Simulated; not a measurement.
BH3OClF: several calculations on one system

## 1. Relaxation

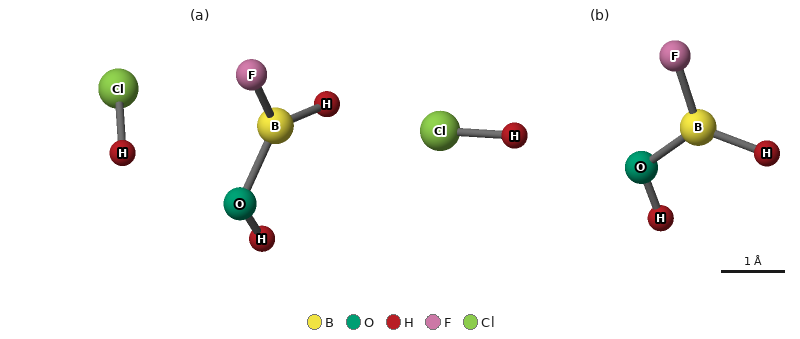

The structure of BH$_{3}$OClF before (left) and after (right) a relaxation, at one scale.

A ball-and-stick model, seen at a tilt.

The run was meant to prepare an end point of a later path (reaction) calculation, from a guessed geometry; whether the relaxed structure still is that end point isn't judged here.

All numbers below come from RHF/cc-pVDZ.

Input
```yaml
crystal:
  periodic: [false, false, false]
  atoms:
    - { symbol: B, position_ang: [-0.079131, -0.254005, 0.097049] }
    - { symbol: O, position_ang: [-0.072424, -0.39502, 1.464087] }
    - { symbol: H, position_ang: [-0.939439, -0.508842, 1.822728] }
    - { symbol: F, position_ang: [1.104929, -0.173379, -0.490935] }
    - { symbol: H, position_ang: [-1.076087, -0.242455, -0.558319] }
    - { symbol: Cl, position_ang: [0.004607, 2.707375, 0.903718] }
    - { symbol: H, position_ang: [0.410346, 1.751026, 1.721173] }
basis:
  gaussian: { orbitals: cc-pVDZ }
hamiltonian:
  xc: hf
relax:
  f_tol: 0.03
  max_steps: 50
```

Run as
```bash
dft run input.yaml --threads 1 --pin off --max-ram 2048MiB --backend cpu --events-out ev --progress --plain --runs-dir out
```

Q: Summarise the run.

A: Over 20 accepted moves (23 points after the start) the energy falls by 0.230 eV. Largest force component: 1 eV/Å at the start, 0.019 eV/Å at the end. The line search rejected the trial steps at points 8, 14, 17 of the run, counted from 0. The forces were under the threshold at step 19 (counted from 0), but the run went on from there. The atom that moves furthest after the best rigid fit is H5 (1.54 Å). Largest moves by element: H 1.54 Å, Cl 1.43 Å, O 0.82 Å, F 0.54 Å, B 0.41 Å. Near-neighbour distances that change, for instance: Cl6–H7 1.322 → 1.283 Å, B1–O2 1.374 → 1.346 Å.

Limits of the set-up: the start holds two separate molecules, 2.2 Å apart at their closest, whose relative position is a soft coordinate and is computed without a dispersion correction; Hartree-Fock leaves out electron correlation.

## 2. Relaxation

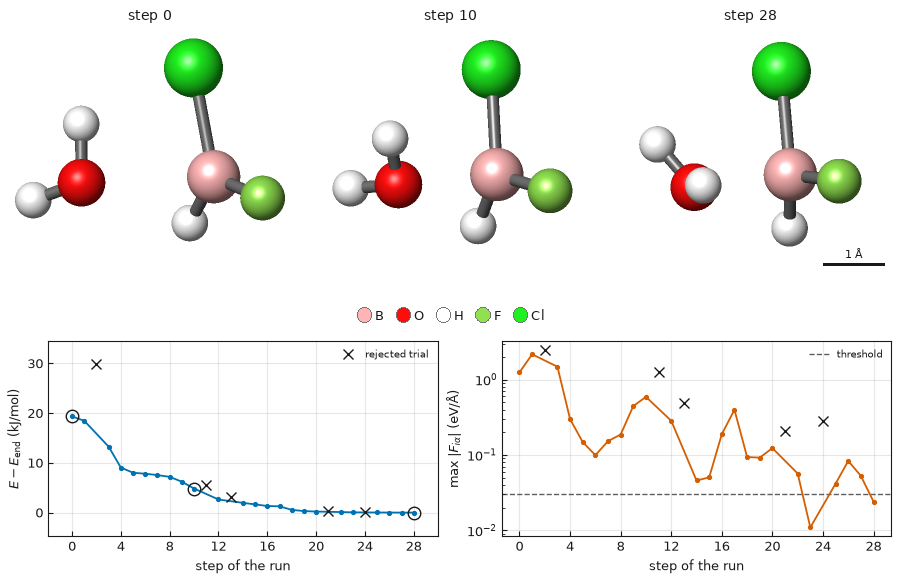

Frames of a relaxation of BH₃OClF, marked on the history of the run. The picture is a ball-and-stick view, seen at a tilt.

The run was meant to prepare an end point of a later path (reaction) calculation, from a guessed geometry; whether the relaxed structure still is that end point isn't judged here.

Level of theory: RHF/cc-pVDZ. (no spin polarisation; force threshold 0.03 eV/Å; at most 50 steps)

**What happens along the run?**

The atom that moves furthest after the best rigid fit is an H atom (1.21 Å). Largest moves by element: H 1.21 Å, F 0.54 Å, O 0.53 Å, B 0.41 Å, Cl 0.40 Å. Near-neighbour distances that change, for instance: B–O 2.606 → 1.796 Å, B–F 1.308 → 1.354 Å, H–O 0.970 → 0.952 Å, H–O 0.945 → 0.951 Å. Among the angles between lasting bonds that change: F–B–H 122.8° → 119.0°, H–B–Cl 119.7° → 116.2°, H–O–H 104.8° → 107.3°. The energy falls by 19.3 kJ/mol in 23 accepted moves (28 points after the start). The largest force component goes from 1.2 to 0.024 eV/Å. The line search rejected the trial steps at points 2, 11, 13, 21, 24 of the run, counted from 0. The forces were under the threshold at step 23 (counted from 0), but the run went on from there. Cost: 53 s on 1 thread of Arm Neoverse V1 (shared host), peak memory 0.13 GiB. From step 0 to 10: H atoms move most (0.51 Å), energy −14.5 kJ/mol. From step 10 to 28: H atoms move most (0.74 Å), energy −4.84 kJ/mol.

Limits of the set-up: the start holds two separate molecules, 2.6 Å apart at their closest, whose relative position is a soft coordinate and is computed without a dispersion correction; Hartree-Fock leaves out electron correlation.

## 3. Path

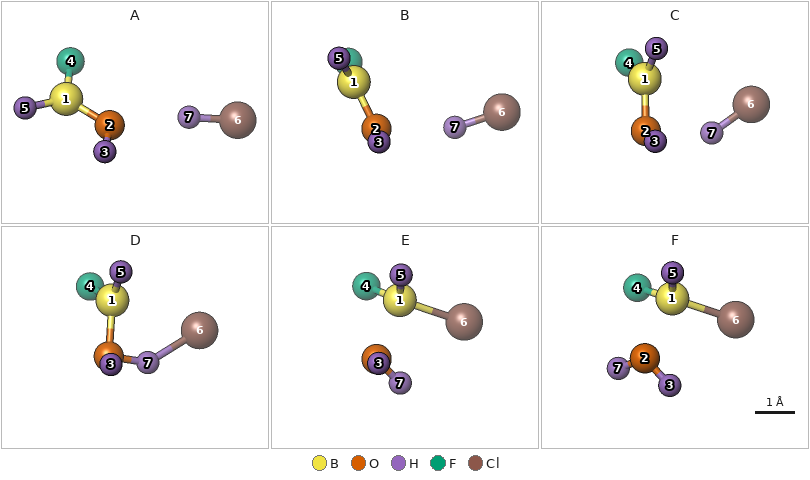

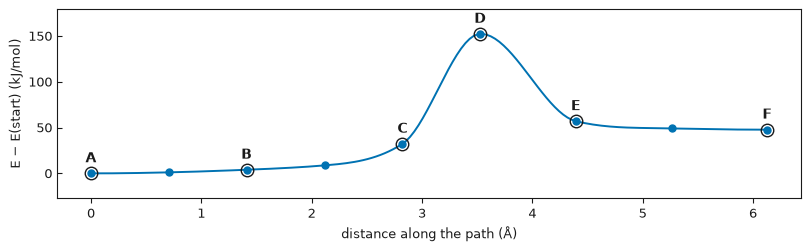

A search for the minimum-energy path of BH₃OClF by the nudged elastic band. Images are numbered from 0 (start) to 8 (end). Frames A to F are images 0, 2, 4, 5, 6, 8. The picture is a ball-and-stick view, seen from a free direction.

Theory: RHF/cc-pVDZ. Run with 7 movable images; climbing image; force threshold 0.03 eV/Å; iteration limit 60; starting path through a guess of the saddle point.

Q: Describe the mechanism and the energy profile.

A: Breaking: B1–O2 (1.35 → 1.48 at the top → 1.80 Å), Cl6–H7 (1.28 → 1.66 at the top → 3.34 Å). Forming: B1–Cl6 (4.51 → 2.49 at the top → 1.83 Å), O2–H7 (2.17 → 1.11 at the top → 0.95 Å). Forward barrier 152.3 kJ/mol, backward barrier 104.7 kJ/mol, with image 5 at the top; the reaction energy is +47.7 kJ/mol. The band converged in 17 iterations. The largest component of the band force went from 35 to 0.03 eV/Å. The climbing image converged on the top of the path. Its vibrational analysis gives one imaginary mode (996i cm⁻¹), as a transition state must have.

Limits of the set-up: Hartree-Fock leaves out electron correlation.

The run took 2.5 min on 1 thread of Arm Neoverse V1, with other jobs on the host, peak memory 0.15 GiB.
